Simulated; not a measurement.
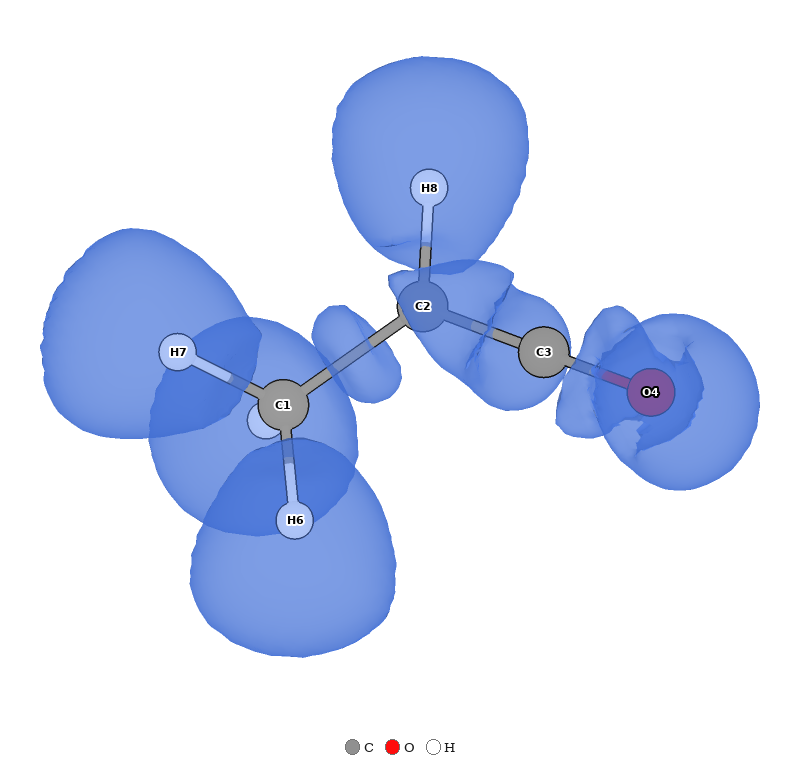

*C₃H₄O (SMILES CC=C=O). Isosurface of the ELF at 0.8 (blue), seen at a tilt. Core shells and regions of very low density are left out.*

The calculation used RKS PBE0-D4/def2-SVP.

```xyz
8

C    -0.5237    0.8004   -0.1893
C    -0.2091   -0.6383    0.1122
C    -0.8211   -1.3593    1.0284
O    -1.3600   -1.9998    1.8375
H    -0.8451    0.9273   -1.2357
H    -1.3300    1.1813    0.4530
H     0.3577    1.4425   -0.0313
H     0.5743   -1.1648   -0.4419
```

Where are the electrons localised?

The ELF exceeds this value in two regions between bonded C–C atoms (shared pairs), four regions around hydrogen nuclei and one region on O in which the atom's valence shell and bonds are merged.

Values along some short contacts:
C–O (1.16 Å): the ELF peaks at about 0.85 between the atoms (a short, multiple covalent bond). C–C (1.32 Å): the ELF peaks at about 0.90 between the atoms (a multiple bond).

Timing: the PBE0-D4/def2-SVP relaxation behind this (8 atoms in its input) took 46 s on one thread (processor not recorded). Command: `dft run input.yaml --threads 1 --pin off --max-ram 2048MiB --backend cpu --events-out ev --progress --plain --runs-dir out`. The program was a development build.
